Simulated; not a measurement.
# PC (SMILES [C]#P) (doublet): what the fields show

Input

```
crystal:
  periodic: [false, false, false]
  atoms:
    - {symbol: C, position_ang: [-0.658126, 0.237753, -0.332822]}
    - {symbol: P, position_ang: [0.658126, -0.237753, 0.332822]}
basis:
  gaussian: {orbitals: def2-TZVPP}
magnetization: {spin_polarized: true, initial_magnetization: 1}
hamiltonian: {xc: pbe0, dispersion: d4}
output: {orbitals: {seedname: orbitals}}
```

Run with:

```sh
dft run in.yaml --threads 2 --pin off --events-out ev --progress --plain --max-ram 32768MiB --backend cpu
```

Geometry: PBE0-D4/def2-TZVP; ⟨S²⟩ = 0.81, above the pure value of 0.75.

Method: UKS PBE0-D4/def2-TZVPP.

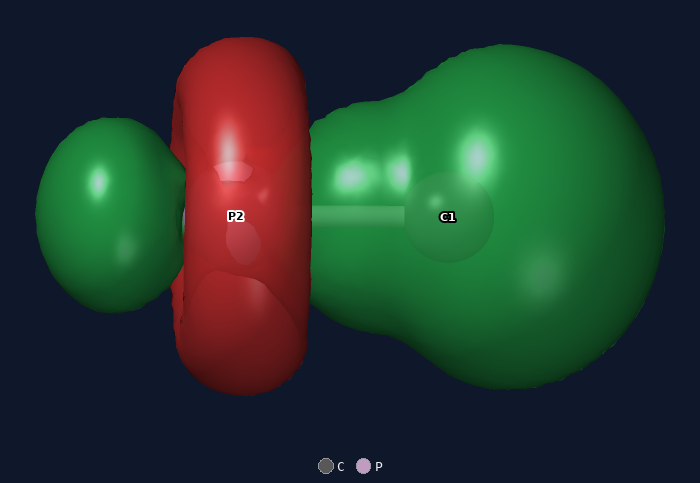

Figure 1. Isosurfaces of the spin density at +0.02 (green) and −0.02 e/Å³ (red), seen from one side.

Question: Describe the spin distribution.

Answer: The unpaired spin (1 electron) lies mostly on C1 (about 1.0), in electrons by Hirshfeld's partition.

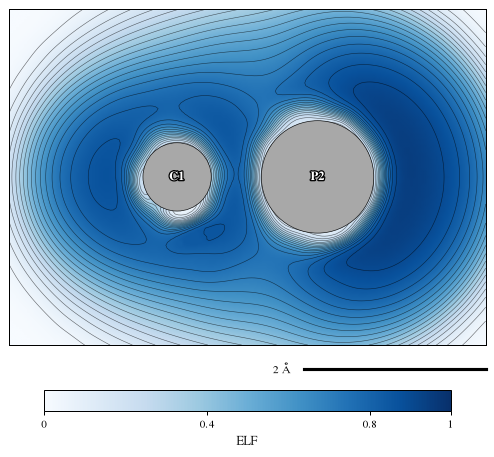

Figure 2. Electron localisation function on a plane that holds the molecular axis. Grey discs cover the atomic cores.

Question: Interpret the plot.

Answer:
- Atoms in the plane: C and P.
- C–P (1.55 Å): the ELF peaks at about 0.80 between the atoms; localised, covalent bonding.
- The ELF also peaks beside C1 and P2, away from the bonds: non-bonding electrons, paired or unpaired.

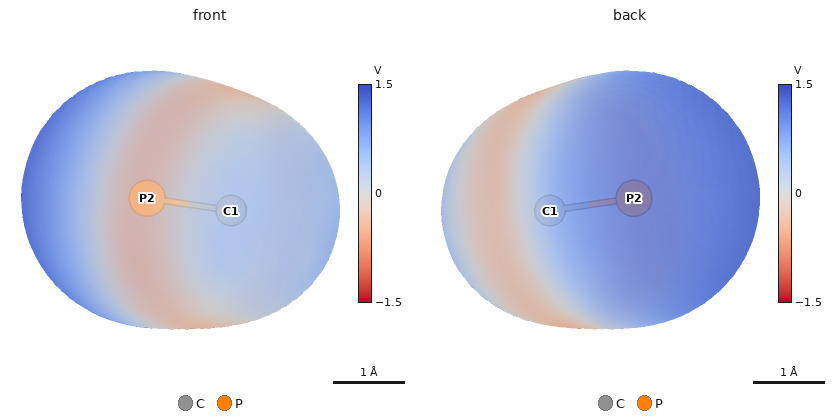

Figure 3. The molecular electrostatic potential painted on the density surface at 0.004 e/bohr³, seen from the front and from behind; red is negative and blue positive.

Question: Where is the surface potential most negative and most positive?

Answer: The most negative region (about −0.4 V) lies over C1, the most positive (about +1.2 V) over P2.

The PBE0-D4/def2-TZVPP single point behind this (2 atoms in its input) took 1.3 s of wall time on 2 threads of AMD EPYC 7R13. The host was shared with other jobs. The program was a development build.
